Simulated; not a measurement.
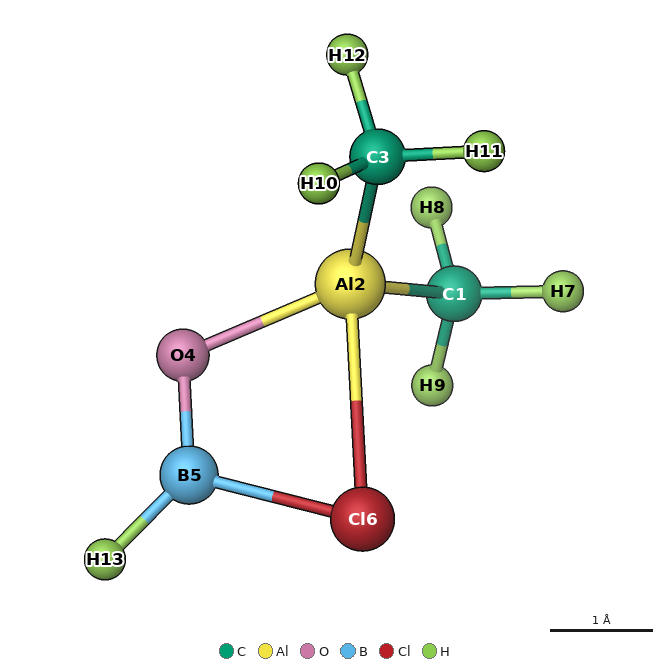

Computed geometry: PBE0-D4/def2-TZVP optimisation. No frequency run is at hand to confirm it as a minimum.

Give the bond lengths.

```tsv
bond	length (Å)
C1–Al2	1.943
C1–H7	1.094
C1–H8	1.095
C1–H9	1.093
Al2–C3	1.943
Al2–O4	1.802
Al2–Cl6	2.552
C3–H10	1.093
C3–H11	1.094
C3–H12	1.095
O4–B5	1.300
B5–Cl6	1.873
B5–H13	1.189
```

Timing: the PBE0-D4/def2-TZVP relaxation behind this (13 atoms in its input) took 2.2 min on one NVIDIA H100 GPU, with 2 threads of AMD EPYC 7R13. The host and GPU were shared with other jobs. The program was a development build.
